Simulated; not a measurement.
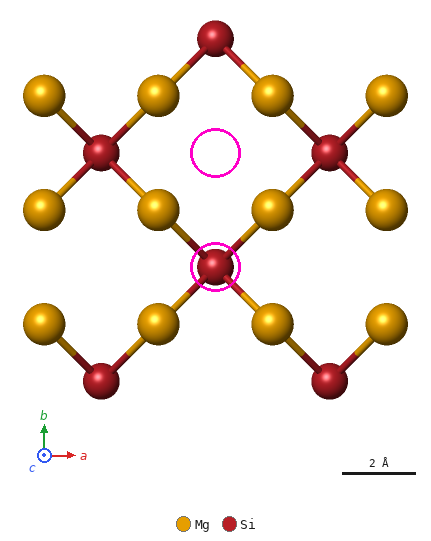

Perfect Mg2Si. The picture is a ball-and-stick view of the atoms within 6.0 Å of one point, in a slice 5.0 Å thick across the line of sight, seen along the c axis.

The calculation used DFT, PBEsol, PAW, plane waves. (plane-wave cutoff 420 eV; k-point mesh 1 × 1 × 1; mesh shifted by (0.25, 0.25, 0.25); collinear spin) Fermi-Dirac smearing of 0.01 eV. The axes drawn are those of the host's conventional cell.

A silicon atom is replaced by hydrogen and an extra silicon atom is put between the host's atoms (an interstitial), the two sites 3.2 Å apart at the ringed places, in charge state 0. The supercell has 96 sites, and the atoms are relaxed at the host's cell.

How do the neighbours respond?

Answer. In the host the Si atom has 8 Mg at 2.74 Å; the H atom ends with 4 Mg at 2.01 to 2.36 Å. The Si atom starts at a place that has, in the undisturbed host, about 8 Mg at 2.74 Å, 6 Si at 3.16 Å around it and ends with 7 Mg at 2.56 to 3.03 Å, 2 Si at 2.65 to 2.78 Å. Of the host's atoms, a magnesium atom moves furthest from its site, by 0.38 Å. The H atom itself moves about 1.69 Å from where it was put, the exact value depending on how a shift of the host is counted. The Si atom itself moves about 0.52 Å from where it was put, the exact value depending on how a shift of the host is counted. The cell's net moment is 0.95 μB.

The relaxed defect, seen from the same direction:

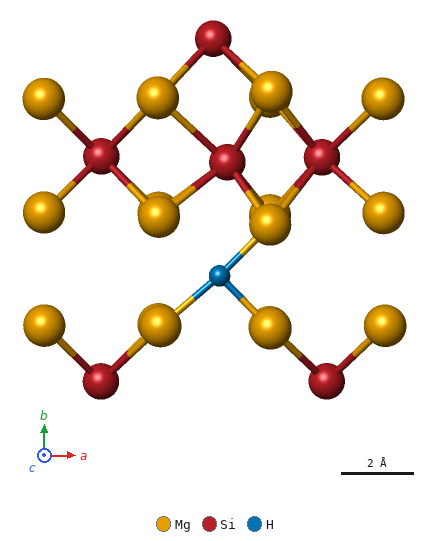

Run time: the PBEsol relaxation behind this (97 atoms in its input) needed 32 s on one NVIDIA GB200 GPU, with 8 threads of Arm Neoverse V2. The command was `dft run in.yaml --threads 8 --pin off --max-ram 118750MiB --runs-dir r --events-out ev --progress --plain --backend cuda --devices 0, --max-vram 170GiB`. The machine was shared, and the program was a development build.
